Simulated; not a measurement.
# The F-GeGe-F chair monolayer under a gate

Aim: charge, voltage and capacitance of the F-GeGe-F chair monolayer in a field-effect set-up.

Main program and level: unnamed code; plane-wave DFT, PBE-D3(BJ), built-in PAW.

## 1. The starting structure

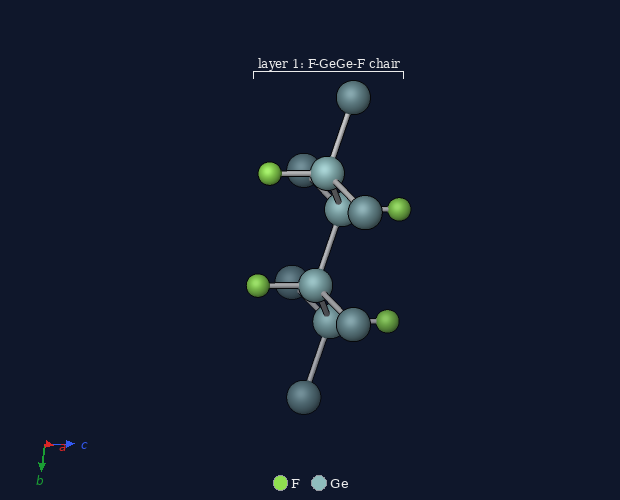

Start, viewed from the side, with the c axis across the page; fluorine green, germanium teal. 1×2×1 cells are drawn. Some periodic images of atoms are drawn too.

The cell holds 4 atoms: 2 F and 2 Ge. Cell: a = 3.960 Å, b = 3.960 Å, c = 39.640 Å, α = 90.0°, β = 90.0°, γ = 120.0°. Vacuum lies along c.

## 2. Relaxing the slab

The starting cell is a guess, so the in-plane lattice and the atoms are relaxed first, with the slab cut off from its images along the normal.

input.yaml

```yaml
crystal:
  lattice:
    - [3.96, 0.0, 0.0]
    - [-1.98, 3.429460599, 0.0]
    - [0.0, 0.0, 39.6399999988]
  atoms:
    - { symbol: F, position: [0.6666666667, 0.3333333333, 0.4452573159] }
    - { symbol: Ge, position: [0.6666666667, 0.3333333333, 0.4899091826] }
    - { symbol: Ge, position: [0.3333333333, 0.6666666667, 0.5100908174] }
    - { symbol: F, position: [0.3333333333, 0.6666666667, 0.5547426841] }
  periodic: [true, true, false]
kpoints:
  mp_grid: { grid: [12, 12, 1] }
hamiltonian:
  xc: pbe
  dispersion: d3bj
scf:
  occupations: { method: fermi_dirac, width: 0.05 }
  convergence: { dr2_threshold: 1.0e-09 }
relax:
  f_tol: 0.004
  max_steps: 90
  cell: {}
output:
  write_potential: true
  write_density: true
  volumetric_format: npy
```

The run is started by

```
> dft run input.yaml --threads 4 --pin off --max-ram 6144MiB --backend cpu --events-out ev --progress --plain --runs-dir out
```

Numbers of over 12 decimals in the logs are rounded to 6 here.

What it wrote:

```text
Warning: relax.cell: scf.convergence.dr2_threshold = 1e-9 eV is looser than the 1.94518848032e-10 eV advised for a relaxation that steers and ends on the stress (1e-10 eV for each atom of the cell: 4, times the square of relax.cell.stress_2d_tol = 0.05 N/m over 14.3 Å (the atoms' height at the walk's start and 5 Å past either face), 3.487e-2 GPa, over a crystal's default 0.05). What an SCF threshold leaves in a stress goes as its square root, and in the free energy as the threshold itself, and one threshold admits the most on a small cell: [figures from the program's tests cut] Set scf.convergence.dr2_threshold to 1.94518848032e-10 eV or tighter. [rest of the remark cut]
Engine: dft, x86_64-unknown-linux-gnu
Pseudopotentials: kind: paw
Pseudopotential: F, paw, valence charge 7, recommended cutoff 420 eV (normal), F.paw
Pseudopotential: Ge, paw, valence charge 14, recommended cutoff 420 eV (normal), Ge.paw
Functional definition: PBE
  parameter kappa = 0.804
  parameter beta = 0.066725
  exchange = pbe_x(kappa = kappa, mu = beta*pi^2/3)
  correlation = pbe_c(beta = beta)
Crystal: 4 atoms, lattice volume = 538.338 Å³
Basis set: ecut = 420 eV, 10645 PW (Γ), exchange–correlation on 54×54×540 points (8 copies of the dense FFT grid, shifted against one another)
Bands: 26, of which v1, the nominal top of the filled ones, is band 21 counted from 1 (20 counted from 0)
Symmetry: 12 space group operations
Space group: P-3m1 (ITA 164), of the structure as read, at distance tolerance 8.1e-5 Å
k-points: 19 of 144
Non-local potential: F, projectors of the file, l = 0: 2, l = 1: 2, l = 2: 1
Non-local potential: Ge, projectors of the file, l = 0: 2, l = 1: 2, l = 2: 3, l = 3: 1
PAW form: soft (Blöchl's): semilocal exchange-correlation on the pseudo side does not see the compensation charge
PAW one-centre angular grid: F, 110 points (default); XC on 64 Gauss nodes
PAW one-centre angular grid: Ge, 590 points (default); XC on 64 Gauss nodes
Initial density: superposition of atomic densities (neutral atoms: chi_scale 0, normalization atom), corrected by the library's trained network
Initial wavefunctions: pseudopotential atomic-orbital guess
Functional: x = pbe(κ = 0.804, μ = 0.219515), c = pbe(β = 0.066725)
SCF iter   1: F=—  HF=-10206.680804 eV  |F-HF|=—  |Δ(HF+E_count)|=         —  Δρ=2.01e-3  dr2=1.68e-2  ethr=1.77e-3  ⟨swp⟩=10.5  Hψ=2899  notcnv=0
preconditioner: auto → Resta (q_TF=auto, 1.783 Å⁻¹)  ε∞=1.2  [insulator: Δε(μ)=0.832 eV  Ē_g=20.911 eV  σ=0.050 eV  W_gap=1.00  n_scr=22 (ndim 8)  ℏωp=10.4 eV  f_vac=0.841  D(μ)=0.00/eV (n_scr^D=0)  ε∞_Penn≈1.2  vacuum switching on, ρ_ref=3.2e-2 e/Å³]
SCF iter   2: F=—  HF=-10206.681495 eV  |F-HF|=—  |Δ(HF+E_count)|=   6.91e-4  Δρ=1.15e-3  dr2=5.14e-3  ethr=4.00e-5  ⟨swp⟩=3.5  Hψ=1267  notcnv=0  defer=10
SCF iter   3: F=—  HF=-10206.681196 eV  |F-HF|=—  |Δ(HF+E_count)|=   2.99e-4  Δρ=5.96e-4  dr2=1.36e-3  ethr=1.22e-5  ⟨swp⟩=2.9  Hψ=854  notcnv=0  defer=10
SCF iter   4: F=—  HF=-10206.681431 eV  |F-HF|=—  |Δ(HF+E_count)|=   2.35e-4  Δρ=1.92e-4  dr2=1.46e-4  ethr=3.23e-6  ⟨swp⟩=2.8  Hψ=810  notcnv=0  defer=10
SCF iter   5: F=—  HF=-10206.681636 eV  |F-HF|=—  |Δ(HF+E_count)|=   2.05e-4  Δρ=5.12e-5  dr2=1.00e-5  ethr=3.47e-7  ⟨swp⟩=3.2  Hψ=1000  notcnv=0  defer=10
SCF iter   6: F=—  HF=-10206.681638 eV  |F-HF|=—  |Δ(HF+E_count)|=   2.48e-6  Δρ=9.93e-6  dr2=3.80e-7  ethr=2.39e-8  ⟨swp⟩=2.7  Hψ=829  notcnv=0  defer=10
SCF iter   7: F=—  HF=-10206.681660 eV  |F-HF|=—  |Δ(HF+E_count)|=   2.22e-5  Δρ=1.73e-6  dr2=8.75e-9  ethr=9.05e-10  ⟨swp⟩=3.4  Hψ=992  notcnv=0  defer=10
SCF iter   8: F=-10206.681660 eV  HF=-10206.681660 eV  |F-HF|=2.21e-9  |Δ(HF+E_count)|=   3.63e-8  Δρ=2.22e-7  dr2=1.33e-10  ethr=2.38e-12  ⟨swp⟩=11.2  Hψ=3753  notcnv=0
SCF 1 converged in 8 iterations: F = -10206.681660 eV  dr2 = 1.33e-10
  greatest PAW one-centre occupation: 0.999 electrons in one spin orbital (limit 2), on the Ge atom at site 2 (counted from 0), in its partial waves of l = 2
relax step   1: F+E_penalty+E_count = -10206.68166038 eV  Δ(F+E_penalty+E_count) = +0.000e0 eV  max|allowed force component| = 3.125e-1 eV/Å  Δτ_max = 0.0000 Å  P = +3.352 N/m  Ω = 538.338 Å³  fix = [c, alpha, beta]  reactions: c +0.000 N/m  (8 SCF iters, accepted)
Crystal: 4 atoms, lattice volume = 579.023 Å³
Basis set: ecut = 420 eV, 11257 PW (Γ), exchange–correlation on 54×54×540 points (8 copies of the dense FFT grid, shifted against one another)
Initial density: handed on by an earlier stage of this run
Initial wavefunctions: those handed on with the density
iter 1 solved again at ethr=4.59e-4 eV; its pass at ethr=3.10e-3 eV (dr2=1.93e-1 eV) is discarded
SCF iter   1: F=—  HF=-10206.882894 eV  |F-HF|=—  |Δ(HF+E_count)|=         —  Δρ=1.07e-2  dr2=1.96e-1  ethr=4.59e-4  ⟨swp⟩=2.1  Hψ=3142  notcnv=0
preconditioner: auto → Resta (q_TF=auto, 1.762 Å⁻¹)  ε∞=1.2  [insulator: Δε(μ)=0.328 eV  Ē_g=20.904 eV  σ=0.050 eV  W_gap=0.92  n_scr=22 (ndim 8)  ℏωp=10.0 eV  f_vac=0.852  D(μ)=0.03/eV (n_scr^D=0)  ε∞_Penn≈1.2  vacuum switching on, ρ_ref=3.2e-2 e/Å³]
SCF iter   2: F=—  HF=-10206.848012 eV  |F-HF|=—  |Δ(HF+E_count)|=   3.49e-2  Δρ=5.16e-3  dr2=5.50e-2  ethr=4.59e-4  ⟨swp⟩=3.3  Hψ=885  notcnv=0
SCF iter   3: F=—  HF=-10206.845128 eV  |F-HF|=—  |Δ(HF+E_count)|=   2.88e-3  Δρ=2.83e-3  dr2=1.81e-2  ethr=1.31e-4  ⟨swp⟩=2.8  Hψ=1021  notcnv=0  defer=16
SCF iter   4: F=—  HF=-10206.842492 eV  |F-HF|=—  |Δ(HF+E_count)|=   2.64e-3  Δρ=5.44e-4  dr2=4.20e-4  ethr=4.31e-5  ⟨swp⟩=2.7  Hψ=806  notcnv=0  defer=16
SCF iter   5: F=—  HF=-10206.842616 eV  |F-HF|=—  |Δ(HF+E_count)|=   1.24e-4  Δρ=6.64e-5  dr2=9.62e-6  ethr=1.00e-6  ⟨swp⟩=3.1  Hψ=901  notcnv=0  defer=16
SCF iter   6: F=—  HF=-10206.842563 eV  |F-HF|=—  |Δ(HF+E_count)|=   5.30e-5  Δρ=2.13e-5  dr2=1.32e-6  ethr=2.29e-8  ⟨swp⟩=2.9  Hψ=932  notcnv=0  defer=16
SCF iter   7: F=—  HF=-10206.842580 eV  |F-HF|=—  |Δ(HF+E_count)|=   1.62e-5  Δρ=7.42e-6  dr2=1.59e-7  ethr=3.14e-9  ⟨swp⟩=3.0  Hψ=976  notcnv=0  defer=16
SCF iter   8: F=—  HF=-10206.842580 eV  |F-HF|=—  |Δ(HF+E_count)|=   3.84e-8  Δρ=2.14e-6  dr2=1.30e-8  ethr=3.78e-10  ⟨swp⟩=3.2  Hψ=1076  notcnv=0  defer=16
SCF iter   9: F=-10206.842580 eV  HF=-10206.842580 eV  |F-HF|=1.27e-11  |Δ(HF+E_count)|=   4.73e-9  Δρ=2.25e-7  dr2=1.39e-10  ethr=2.38e-12  ⟨swp⟩=9.6  Hψ=4157  notcnv=0
SCF 2 converged in 9 iterations: F = -10206.842580 eV  dr2 = 1.39e-10
[...]
relax step   5: F+E_penalty+E_count = -10206.87019700 eV  Δ(F+E_penalty+E_count) = -3.422e-4 eV  max|allowed force component| = 4.206e-3 eV/Å  Δτ_max = 0.0016 Å  P = -0.007 N/m  Ω = 600.313 Å³  energy of the carried Pulay correction = -1.967e-2 eV  fix = [c, alpha, beta]  reactions: c -0.000 N/m  (7 SCF iters, accepted)
relax step   6: F+E_penalty+E_count = -10206.87023974 eV  Δ(F+E_penalty+E_count) = -4.274e-5 eV  max|allowed force component| = 1.882e-4 eV/Å  Δτ_max = 0.0002 Å  P = -0.001 N/m  Ω = 600.176 Å³  energy of the carried Pulay correction = -1.963e-2 eV  fix = [c, alpha, beta]  reactions: c -0.000 N/m  (4 SCF iters, accepted)
relax step   7: F+E_penalty+E_count = -10206.91570317 eV  Δ(F+E_penalty+E_count) = -4.546e-2 eV  max|allowed force component| = 1.076e-3 eV/Å  Δτ_max = 0.0000 Å  P = +0.626 N/m  Ω = 600.176 Å³  fix = [c, alpha, beta]  reactions: c +0.000 N/m  stress off target by 6.26e-1 N/m on what of the cell is left free  SCF on the basis re-selected at this cell (its energy is not comparable with the rows above)  (8 SCF iters)
relax step   8: F+E_penalty+E_count = -10206.91954706 eV  Δ(F+E_penalty+E_count) = -3.844e-3 eV  max|allowed force component| = 6.309e-3 eV/Å  Δτ_max = 0.0075 Å  P = +0.204 N/m  Ω = 612.333 Å³  energy of the carried Pulay correction = -4.011e-3 eV  fix = [c, alpha, beta]  reactions: c +0.000 N/m  (7 SCF iters, accepted)
relax step   9: F+E_penalty+E_count = -10206.91818139 eV  Δ(F+E_penalty+E_count) = +1.366e-3 eV  max|allowed force component| = 1.698e-2 eV/Å  Δτ_max = 0.0073 Å  P = +0.032 N/m  Ω = 618.423 Å³  energy of the carried Pulay correction = -6.307e-3 eV  fix = [c, alpha, beta]  reactions: c +0.000 N/m  (7 SCF iters, accepted)
relax step  10: F+E_penalty+E_count = -10206.91814167 eV  Δ(F+E_penalty+E_count) = +3.972e-5 eV  max|allowed force component| = 6.751e-3 eV/Å  Δτ_max = 0.0039 Å  P = -0.005 N/m  Ω = 618.810 Å³  energy of the carried Pulay correction = -6.460e-3 eV  fix = [c, alpha, beta]  reactions: c -0.000 N/m  (6 SCF iters, accepted)
relax step  11: F+E_penalty+E_count = -10206.91817742 eV  Δ(F+E_penalty+E_count) = -3.575e-5 eV  max|allowed force component| = 1.136e-4 eV/Å  Δτ_max = 0.0005 Å  P = +0.000 N/m  Ω = 618.727 Å³  energy of the carried Pulay correction = -6.427e-3 eV  fix = [c, alpha, beta]  reactions: c +0.000 N/m  (5 SCF iters, accepted)
iter 1 solved again at ethr=1.35e-7 eV; its pass at ethr=3.10e-3 eV (dr2=5.68e-5 eV) is discarded
SCF iter   1: F=—  HF=-10206.900500 eV  |F-HF|=—  |Δ(HF+E_count)|=         —  Δρ=3.50e-4  dr2=2.58e-5  ethr=1.35e-7  ⟨swp⟩=5.4  Hψ=4729  notcnv=0
preconditioner: auto → LDOS  [insulator: Δε(μ)=0.940 eV  Ē_g=20.598 eV  σ=0.050 eV  W_gap=0.69  n_scr=50 (ndim 8)  ℏωp=9.7 eV  f_vac=0.852  D(μ)=0.22/eV (n_scr^D=2)  ε∞_Penn≈1.2  β→1.0]
SCF iter   2: F=—  HF=-10206.925231 eV  |F-HF|=—  |Δ(HF+E_count)|=   2.47e-2  Δρ=4.73e-5  dr2=7.90e-6  ethr=6.14e-8  ⟨swp⟩=3.5  Hψ=1190  notcnv=0  defer=1
SCF iter   3: F=—  HF=-10206.925149 eV  |F-HF|=—  |Δ(HF+E_count)|=   8.21e-5  Δρ=3.55e-5  dr2=5.65e-6  ethr=1.88e-8  ⟨swp⟩=2.9  Hψ=815  notcnv=0  defer=1
SCF iter   4: F=—  HF=-10206.925221 eV  |F-HF|=—  |Δ(HF+E_count)|=   7.21e-5  Δρ=5.59e-6  dr2=1.66e-7  ethr=1.35e-8  ⟨swp⟩=2.3  Hψ=663  notcnv=0  defer=1
SCF iter   5: F=—  HF=-10206.925083 eV  |F-HF|=—  |Δ(HF+E_count)|=   1.38e-4  Δρ=1.07e-6  dr2=7.05e-9  ethr=3.95e-10  ⟨swp⟩=2.8  Hψ=862  notcnv=0  defer=1
SCF iter   6: F=-10206.925084 eV  HF=-10206.925084 eV  |F-HF|=2.54e-8  |Δ(HF+E_count)|=   8.25e-7  Δρ=1.77e-7  dr2=1.34e-10  ethr=2.38e-12  ⟨swp⟩=16.7  Hψ=4091  notcnv=0
SCF 12 converged in 6 iterations: F = -10206.925084 eV  dr2 = 1.34e-10
  greatest PAW one-centre occupation: 0.998 electrons in one spin orbital (limit 2), on the Ge atom at site 2 (counted from 0), in its partial waves of l = 2
relax step  12: F+E_penalty+E_count = -10206.92508404 eV  Δ(F+E_penalty+E_count) = -6.907e-3 eV  max|allowed force component| = 1.384e-4 eV/Å  Δτ_max = 0.0000 Å  P = +0.037 N/m  Ω = 618.727 Å³  fix = [c, alpha, beta]  reactions: c +0.000 N/m  stress off target by 3.70e-2 N/m on what of the cell is left free  SCF on the basis re-selected at this cell (its energy is not comparable with the rows above)  (6 SCF iters)
basis re-selected at this cell: Δ(F+E_penalty+E_count) = -6.907e-3 eV, ΔP = +0.037 N/m vs the last step (what re-selecting the basis moved, of the pressure what is left beyond the Pulay correction that the steps carried, after the strain that the cell walked since its last selection, with what the two solves' SCF thresholds leave and, on support functions, any second-order correction that the steps lacked; it is no m [...]
WARN: The output density's exchange-correlation potential varies sharply where the density is thin. Do not read a vacuum level from v_tot or v_xc, or from such a field of the output density. On a cell that repeats whose density bears no net charge and no dipole along the vacuum's axis use v_es (v_loc + v_h of the components); under efield.dipole_correction with no amplitude use v_es + v_field, which holds any externa [...]
SCF converged after 6 iterations
Free energy (F): -10206.925084 eV
Harris-Foulkes:  -10206.925084 eV  (|F-HF|=2.54e-8)
Internal energy: -10206.923191 eV  (E = F + TS)
E sigma→0 (E₀):  -10206.924138 eV
Entropy (-TS):   -0.001893 eV (-0.473 meV/atom)
Fermi energy:    -7.030686 eV
--- Per-component energies (eV) ---
  E_band       = -961.415360
  E_kinetic    = 631.639387
  E_local      = -93258.829352  (includes V_loc(G=0)·N_el)
  E_nonlocal   = 984.141564
  E_hartree    = 45884.523754
  E_xc         = -308.296624
  E_vxc        = -330.408822  (∫ρ·V_xc dr)
  E_paw        = -4440.354087  (= ΣΔE_a)
  E_vpaw       = -757.009749  (= ΣTr[D̂ρ^β])
  E_aug_tail   = 0.004726  (compensation charges beyond the density's cutoff)
  E_ewald      = 40300.569932
  E_disp       = -0.322492  (pairwise vdW)
  E_smearing   = -0.001893  (= −TS)
  E_closure    = -0.000000  (closes the sum)
  Σ components = -10206.925084   (vs F -10206.925084, Δ=0.00e0)
--- Forces (eV/Å), atoms counted from 1 ---
  atom   1  F     -0.00000000     0.00000000     0.00005088
  atom   2  Ge    -0.00000000     0.00000000    -0.00013844
  atom   3  Ge     0.00000000    -0.00000000     0.00013844
  atom   4  F      0.00000000    -0.00000000    -0.00005088
  max |Σ_I F_I| component: 3.70e-17 eV/Å
--- 2D stress c σ (N/m, compression-positive) ---
        0.037049       0.000000       0.000000
        0.000000       0.037049       0.000000
        0.000000       0.000000       0.000000
  P = ½ c Tr σ = 0.0370 N/m
--- Band table (eV; the first three rows and the last of 19) ---
  k-point 0: bands = [... 17 lower, -10.9022, -10.9022, -7.1468, -7.0704, -7.0704, -5.0800, -3.0832, -3.0832, ... 1 higher]
  k-point 1: bands = [... 17 lower, -10.9021, -10.8952, -8.1369, -7.1810, -6.1284, -4.9653, -3.1146, -2.8281, ... 1 higher]
  k-point 2: bands = [... 17 lower, -10.9034, -10.8783, -9.0289, -7.4360, -5.4891, -4.7059, -2.8594, -2.1481, ... 1 higher]
  k-point 18: bands = [... 17 lower, -11.0111, -10.5649, -10.5649, -9.1006, -2.5570, -2.5570, -1.5484, -1.5484, ... 1 higher]
  the weakly bound empty levels are not read free of the cell's end (no_gap_told)
--- Relaxed structure (10 steps of the walk, 10 accepted, 2 SCFs on fresh bases) ---
  F+E_penalty+E_count = -10206.92508404 eV   max|allowed force component| = 1.384e-4 eV/Å   (the final SCF, on the basis selected at the relaxed cell)
  cell:  # Å, volume = 618.7271 Å³
    - [4.245388, 0.0, 0]
    - [-2.122694, 3.676614, 0]
    - [0, 0, 39.6399999988]
  atoms:
    - { symbol: F, position: [0.666667, 0.333333, 0.447862] }
    - { symbol: Ge, position: [0.666667, 0.333333, 0.492520] }
    - { symbol: Ge, position: [0.333333, 0.666667, 0.507480] }
    - { symbol: F, position: [0.333333, 0.666667, 0.552138] }
```

Wall time 44 s (4 threads of Intel Xeon Platinum 8375C at 2.90GHz (Ice Lake), shared host); peak memory 1.1 GiB; 2.7 min of CPU time.

The steps of the relaxation:

```csv
step,energy less that of the first step (eV),largest force component (eV/Å),volume (Å³)
1,0.0000,0.3125,538.34
2,-0.1609,0.2206,579.02
3,-0.1777,0.2172,609.94
4,-0.1882,0.0509,601.05
5,-0.1885,0.0042,600.31
6,-0.1886,0.0002,600.18
7*,-0.2340,0.0011,600.18
8,-0.2379,0.0063,612.33
9,-0.2365,0.0170,618.42
10,-0.2365,0.0068,618.81
11,-0.2365,0.0001,618.73
12*,-0.2434,0.0001,618.73
```

Relaxation steps marked * repeat the geometry before them on a plane-wave basis chosen anew for their cell, so energy and pressure can jump there.

Forces are held to the 12 operations that the run works with; a distortion that breaks them can't arise in this run.

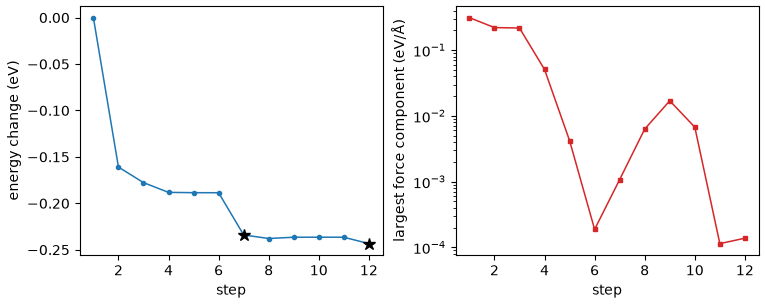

Energy and largest force along the relaxation. Stars mark steps on a basis chosen anew.

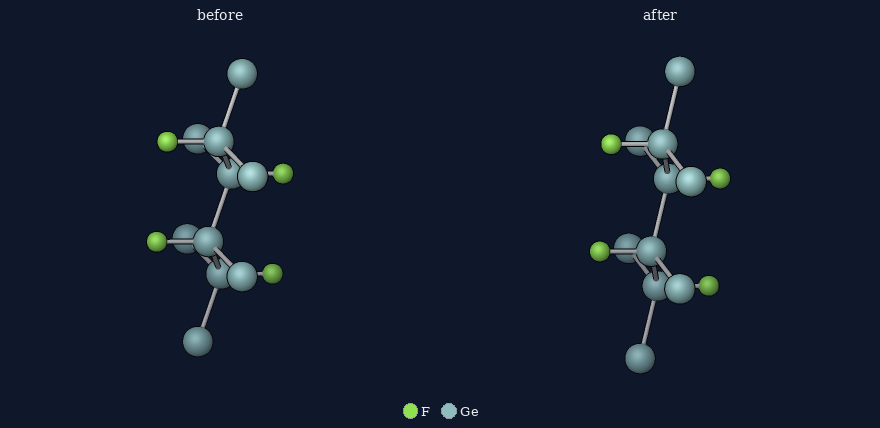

The structure before and after the relaxation, drawn at the same scale.

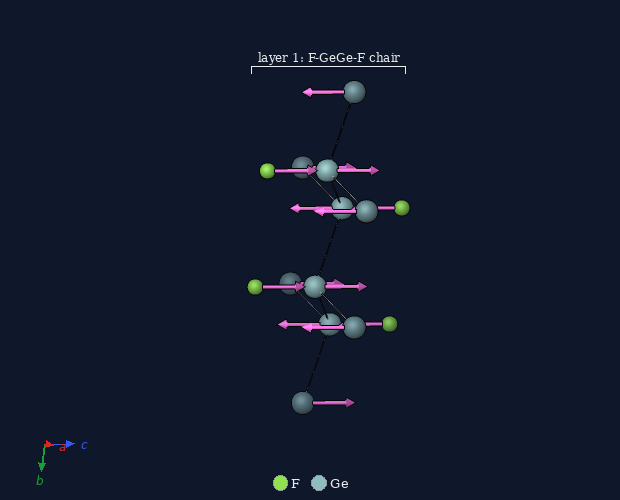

Displacements in the relaxation, exaggerated, measured against the changing cell; the longest in the cell stands for 0.10 Å. 1×2×1 cells are drawn. Some periodic images of atoms are drawn too.

| cell as run | before | after | change |
| --- | --- | --- | --- |
| a (Å) | 3.960 | 4.245 | +7.2 % |
| b (Å) | 3.960 | 4.245 | +7.2 % |

The atoms that moved most (Å, along periodic axes as changes of fractional coordinates times the final cell, across vacuum about the mean position):

| atom | dx | dy | dz | length |
| --- | --- | --- | --- | --- |
| Ge3 | 0.000 | 0.000 | -0.103 | 0.103 |
| Ge2 | 0.000 | 0.000 | 0.103 | 0.103 |
| F1 | 0.000 | 0.000 | 0.103 | 0.103 |
| F4 | 0.000 | 0.000 | -0.103 | 0.103 |

Final coordinates:

```xyz
4
Lattice="4.2454 0.0000 0.0000 -2.1227 3.6766 0.0000 0.0000 0.0000 39.6400" Properties=species:S:1:pos:R:3
F     2.1227    1.2255   17.7532
Ge    2.1227    1.2255   19.5235
Ge    0.0000    2.4511   20.1165
F     0.0000    2.4511   21.8868
```

Numbers from this step:

```
energy at zero smearing : -10206.9241 eV
```

The lattice constant a goes from 3.960 to 4.245 Å.

[end of part 1 of 3]

[Logs are printed without paths, hosts, clocks, repeated set-up lines and the standing remarks that a program may print on its own settings, such as how far it seeks lower states.]

[Hosts, paths, dates, database ids (printed as entryN), source tags and the programs' standing remarks are cut or masked in the printed files.]

[Maps of the electrostatic potential energy from the program leave out the sawtooth potential of an applied field or a dipole correction, so their vacuum need not be flat; planar profiles and work functions include it.]
